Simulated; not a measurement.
**Nudged elastic band, with input and output: AlN₂H₇S (part 2 of 2)**

AlN₂H₇S; RKS PBE-D4/def2-SVP. It belongs to a series of runs on one base structure; here: band between the two ends.

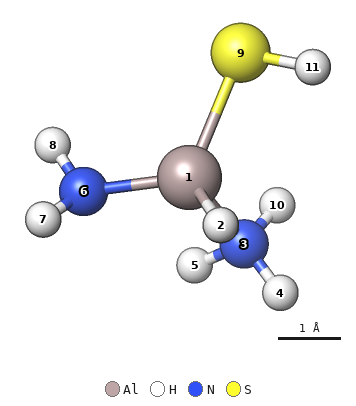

Fig. 1: The input geometry (ball-and-stick view, seen at a tilt; atoms are numbered from 1 in the order of the input). Sticks mark near contacts.

The last band as extended XYZ, continued:
```
11
Properties=species:S:1:pos:R:3:forces:R:3 image=7 energy=-20508.73018
Al    0.0209    0.8423   -0.2677    0.0034   0.0285  -0.0061
H    -0.2276   -0.7787    1.7172   -0.0022   0.0234   0.0062
N     1.6009    0.1755   -0.7493    0.0016  -0.0146  -0.0102
H     1.6827   -0.6474   -1.3507   -0.0011  -0.0018   0.0040
H     2.5277    0.5345   -0.5153   -0.0067   0.0121   0.0008
N    -1.5004    0.0888   -0.8671   -0.0148  -0.0164   0.0171
H    -2.1108   -0.4538   -0.2509   -0.0027   0.0011   0.0014
H    -2.0880    0.5654   -1.5567    0.0191   0.0018  -0.0077
S    -0.0200    2.7378    0.8812   -0.0008  -0.0047  -0.0001
H     1.3358    2.8761    0.9278    0.0016  -0.0084   0.0049
H    -0.3930   -0.0695    1.9809    0.0026  -0.0210  -0.0104
11
Properties=species:S:1:pos:R:3:forces:R:3 image=8 energy=-20508.81879
Al    0.0047    0.8549   -0.3326   -0.0137  -0.0062  -0.0034
H    -0.2542   -0.7118    2.0846    0.0002   0.0036   0.0191
N     1.5571    0.0870   -0.7566    0.0069   0.0034   0.0110
H     1.6742   -0.6269   -1.4779   -0.0076   0.0028  -0.0073
H     2.4589    0.2958   -0.3251   -0.0014  -0.0140   0.0087
N    -1.5608    0.2109   -0.8926    0.0065   0.0174   0.0015
H    -1.7925   -0.7742   -1.0257    0.0154  -0.0135  -0.0497
H    -2.3966    0.7847   -1.0154   -0.0206   0.0018   0.0249
S    -0.0150    2.7402    0.8279    0.0074  -0.0084  -0.0058
H     1.3081    2.9779    0.6034   -0.0009   0.0128  -0.0098
H    -0.1556    0.0327    2.2594    0.0078   0.0003   0.0109
11
Properties=species:S:1:pos:R:3:forces:R:3 image=9 energy=-20508.83816
Al   -0.0729    0.8138   -0.4819    0.0047  -0.0003  -0.0105
H     0.1519   -0.4619    2.9047    0.0072  -0.0008   0.0050
N     1.4818    0.0381   -0.8818   -0.0125   0.0060   0.0095
H     1.6129   -0.6828   -1.5937    0.0047   0.0018  -0.0022
H     2.3611    0.2033   -0.3897    0.0043  -0.0100   0.0034
N    -1.6241    0.2379   -1.1406   -0.0132   0.0118   0.0036
H    -1.7879   -0.6547   -1.6087    0.0082  -0.0058   0.0083
H    -2.4995    0.7601   -1.0725    0.0008   0.0009  -0.0106
S    -0.1283    2.5936    0.8352   -0.0021   0.0001   0.0049
H     1.2208    2.7717    0.7637   -0.0011   0.0041  -0.0071
H     0.1125    0.2521    2.6147   -0.0012  -0.0080  -0.0044
11
Properties=species:S:1:pos:R:3:forces:R:3 image=10 energy=-20508.84461
Al    0.0285    0.8370   -0.5316    0.0048   0.0020   0.0003
H    -0.2282   -0.3069    2.8065    0.0002  -0.0017   0.0006
N     1.5613    0.0617   -1.0114   -0.0098  -0.0039   0.0016
H     1.6547   -0.8987   -1.3476   -0.0001   0.0010  -0.0014
H     2.4729    0.5218   -1.0164    0.0005   0.0028  -0.0008
N    -1.5602    0.1707   -0.9806    0.0086  -0.0018  -0.0026
H    -1.7339   -0.5276   -1.7052   -0.0039   0.0003   0.0018
H    -2.4403    0.4467   -0.5416   -0.0009  -0.0023  -0.0008
S     0.0463    2.7148    0.6413   -0.0106   0.0030  -0.0055
H     1.2838    2.4571    1.1496    0.0133  -0.0007   0.0068
H    -0.2566    0.3943    2.4865   -0.0020   0.0013   0.0003
```

This output came from the following input.

Input file:
```yaml
crystal:
  periodic: [false, false, false]
  atoms:
    - { symbol: Al, position_ang: [-0.382156, 0.248561, 0.462826] }
    - { symbol: H, position_ang: [-0.190538, -1.106618, 1.308026] }
    - { symbol: "N", position_ang: [1.49529, 0.490258, -0.40441] }
    - { symbol: H, position_ang: [2.22004, -0.209622, -0.193234] }
    - { symbol: H, position_ang: [1.285252, 0.454141, -1.414914] }
    - { symbol: "N", position_ang: [-1.347744, 0.185695, -1.087841] }
    - { symbol: H, position_ang: [-1.904316, -0.650929, -1.293097] }
    - { symbol: H, position_ang: [-1.895736, 0.996676, -1.39403] }
    - { symbol: S, position_ang: [-0.521247, 2.233188, 1.539896] }
    - { symbol: H, position_ang: [1.864207, 1.426961, -0.182819] }
    - { symbol: H, position_ang: [0.205246, 1.802791, 2.608997] }
basis:
  gaussian: { orbitals: def2-SVP }
hamiltonian:
  xc: pbe
  dispersion: d4
neb:
  order_check: false
  images: 9
  f_tol: 0.05
  max_iterations: 60
  final_atoms:
    - { symbol: Al, position_ang: [0.02854616, 0.8370443, -0.53158446] }
    - { symbol: H, position_ang: [-0.22820742, -0.30688039, 2.80652243] }
    - { symbol: "N", position_ang: [1.56127015, 0.06170128, -1.01136971] }
    - { symbol: H, position_ang: [1.65466518, -0.89866208, -1.34755591] }
    - { symbol: H, position_ang: [2.4729253, 0.52183657, -1.01641072] }
    - { symbol: "N", position_ang: [-1.56023672, 0.17072294, -0.98063081] }
    - { symbol: H, position_ang: [-1.73387765, -0.52761755, -1.70520572] }
    - { symbol: H, position_ang: [-2.44031464, 0.44672399, -0.54164517] }
    - { symbol: S, position_ang: [0.04630182, 2.71477579, 0.64125971] }
    - { symbol: H, position_ang: [1.28383133, 2.4571314, 1.14956207] }
    - { symbol: H, position_ang: [-0.2566055, 0.39432575, 2.48645829] }
  initial_path:
    images:
      - { positions_ang: [[-0.382156, 0.248561, 0.462826], [-0.190538, -1.106618, 1.308026], [1.49529, 0.490258, -0.40441], [2.22004, -0.209622, -0.193234], [1.285252, 0.454141, -1.414914], [-1.347744, 0.185695, -1.087841], [-1.904316, -0.650929, -1.293097], [-1.895736, 0.996676, -1.39403], [-0.521247, 2.233188, 1.539896], [1.864207, 1.426961, -0.182819], [0.205246, 1.802791, 2.608997]] }
      - { positions_ang: [[-0.30813455, 0.19921364, 0.3688829], [-0.15403522, -0.89000938, 1.42700828], [1.52587178, 0.38760948, -0.51768904], [2.19470739, -0.35725062, -0.40176019], [1.45213499, 0.54093245, -1.37951267], [-1.41346364, 0.15898901, -1.06283275], [-1.99611994, -0.67077303, -1.20916024], [-1.89823448, 0.97379536, -1.43120967], [-0.38515051, 2.26942313, 1.39833829], [1.63442343, 1.62636153, 0.27714078], [0.17629875, 1.63281042, 2.48019431]] }
      - { positions_ang: [[-0.23411311, 0.14986628, 0.2749398], [-0.11753243, -0.67340075, 1.54599055], [1.55645356, 0.28496097, -0.63096808], [2.16937479, -0.50487924, -0.61028639], [1.61901797, 0.6277239, -1.34411133], [-1.47918328, 0.13228303, -1.03782451], [-2.08792388, -0.69061706, -1.12522348], [-1.90073296, 0.95091472, -1.46838934], [-0.24905402, 2.30565827, 1.25678059], [1.40463986, 1.82576206, 0.73710056], [0.1473515, 1.46282984, 2.35139162]] }
      - { positions_ang: [[-0.16009166, 0.10051892, 0.1809967], [-0.08102965, -0.45679213, 1.66497283], [1.58703534, 0.18231245, -0.74424711], [2.14404218, -0.65250786, -0.81881258], [1.78590096, 0.71451536, -1.30871], [-1.54490292, 0.10557704, -1.01281626], [-2.17972782, -0.71046109, -1.04128672], [-1.90323144, 0.92803408, -1.50556901], [-0.11295753, 2.3418934, 1.11522288], [1.17485629, 2.02516259, 1.19706034], [0.11840426, 1.29284926, 2.22258893]] }
      - { positions_ang: [[-0.08607022, 0.05117156, 0.0870536], [-0.04452687, -0.24018351, 1.7839551], [1.61761712, 0.07966393, -0.85752615], [2.11870958, -0.80013649, -1.02733878], [1.95278395, 0.80130681, -1.27330866], [-1.61062257, 0.07887105, -0.98780801], [-2.27153176, -0.73030512, -0.95734995], [-1.90572993, 0.90515343, -1.54274868], [0.02313895, 2.37812853, 0.97366517], [0.94507272, 2.22456312, 1.65702011], [0.08945701, 1.12286868, 2.09378624]] }
      - { positions_ang: [[-0.01204877, 0.0018242, -0.0068895], [-0.00802408, -0.02357489, 1.90293738], [1.6481989, -0.02298459, -0.97080519], [2.09337697, -0.94776511, -1.23586497], [2.11966694, 0.88809826, -1.23790733], [-1.67634221, 0.05216507, -0.96279977], [-2.3633357, -0.75014915, -0.87341319], [-1.90822841, 0.88227279, -1.57992835], [0.15923544, 2.41436366, 0.83210747], [0.71528915, 2.42396364, 2.11697989], [0.06050976, 0.9528881, 1.96498355]] }
      - { positions_ang: [[-0.00392978, 0.16886822, -0.11182849], [-0.05206075, -0.08023599, 2.08365439], [1.63081315, -0.00604741, -0.97891809], [2.00563461, -0.9379445, -1.25820316], [2.19031861, 0.81484592, -1.193608], [-1.65312111, 0.07587664, -0.96636598], [-2.23744409, -0.70564283, -1.0397717], [-2.01464565, 0.79516303, -1.37227171], [0.13664872, 2.47444609, 0.79393792], [0.82899759, 2.4305972, 1.92349633], [-0.00291329, 0.84117563, 2.0692785]] }
      - { positions_ang: [[0.0041892, 0.33591224, -0.21676748], [-0.09609742, -0.13689709, 2.2643714], [1.6134274, 0.01088976, -0.987031], [1.91789225, -0.9281239, -1.28054135], [2.26097028, 0.74159358, -1.14930868], [-1.62990001, 0.09958822, -0.96993218], [-2.11155248, -0.66113651, -1.2061302], [-2.1210629, 0.70805327, -1.16461508], [0.11406199, 2.53452852, 0.75576836], [0.94270602, 2.43723075, 1.73001276], [-0.06633634, 0.72946316, 2.17357345]] }
      - { positions_ang: [[0.01230819, 0.50295626, -0.32170648], [-0.14013408, -0.19355819, 2.44508841], [1.59604165, 0.02782694, -0.9951439], [1.8301499, -0.91830329, -1.30287954], [2.33162196, 0.66834125, -1.10500936], [-1.60667892, 0.12329979, -0.97349839], [-1.98566087, -0.61663019, -1.37248871], [-2.22748015, 0.62094351, -0.95695844], [0.09147527, 2.59461094, 0.71759881], [1.05641446, 2.4438643, 1.5365292], [-0.1297594, 0.61775069, 2.27786839]] }
      - { positions_ang: [[0.02042718, 0.67000028, -0.42664547], [-0.18417075, -0.25021929, 2.62580542], [1.5786559, 0.04476411, -1.00325681], [1.74240754, -0.90848269, -1.32521772], [2.40227363, 0.59508891, -1.06071004], [-1.58345782, 0.14701137, -0.9770646], [-1.85976926, -0.57212387, -1.53884722], [-2.33389739, 0.53383375, -0.74930181], [0.06888854, 2.65469337, 0.67942926], [1.17012289, 2.45049785, 1.34304563], [-0.19318245, 0.50603822, 2.38216334]] }
      - { positions_ang: [[0.02854616, 0.8370443, -0.53158446], [-0.22820742, -0.30688039, 2.80652243], [1.56127015, 0.06170128, -1.01136971], [1.65466518, -0.89866208, -1.34755591], [2.4729253, 0.52183657, -1.01641072], [-1.56023672, 0.17072294, -0.98063081], [-1.73387765, -0.52761755, -1.70520572], [-2.44031464, 0.44672399, -0.54164517], [0.04630182, 2.71477579, 0.64125971], [1.28383133, 2.4571314, 1.14956207], [-0.2566055, 0.39432575, 2.48645829]] }
```

Run as:
```bash
dft run input.yaml --threads 2 --pin off --max-ram 3072MiB --backend cpu --events-out ev --progress --plain --runs-dir out
```

Summary:

| quantity | value |
| --- | --- |
| outcome | converged |
| highest image above the start | 1.572 eV |
| highest image above the end | 0.965 eV |
| hardware | 2 threads of Arm Neoverse V1, 24 GiB of memory available, shared host |
| wall time | 6 min (CPU time 12 min) |
| peak memory | 0.14 GiB |

Remarks:

Whether the highest image is a saddle point, and of what order, was not checked.
